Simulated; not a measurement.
# Electron bands of tetragonal PbO monolayer

Tetragonal PbO monolayer; a = 4.013 Å in the plane. The bands below were calculated with the PBE functional (a plane-wave cutoff of 420 eV and 12 × 12 × 1 k-points). Zero is the top of the valence band.

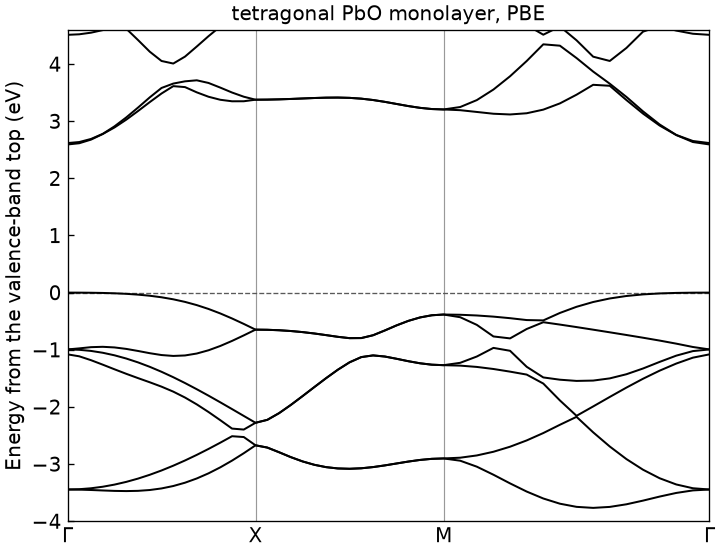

Both band edges lie at Γ on this path. The gap is 2.59 eV and direct on this path, to within 0.01 eV. The top valence bands (6 of them) reach down to −3.8 eV. PBE as a rule gives too small a gap, so the measured one is probably larger. Spin–orbit coupling is left out.

The run (SCF, bands and DOS, PBE-D3(BJ), PbO, 4 atoms, k-mesh 12×12×1, cutoff 420 eV) took 22 s on 2 threads of Arm Neoverse V1, shared host.
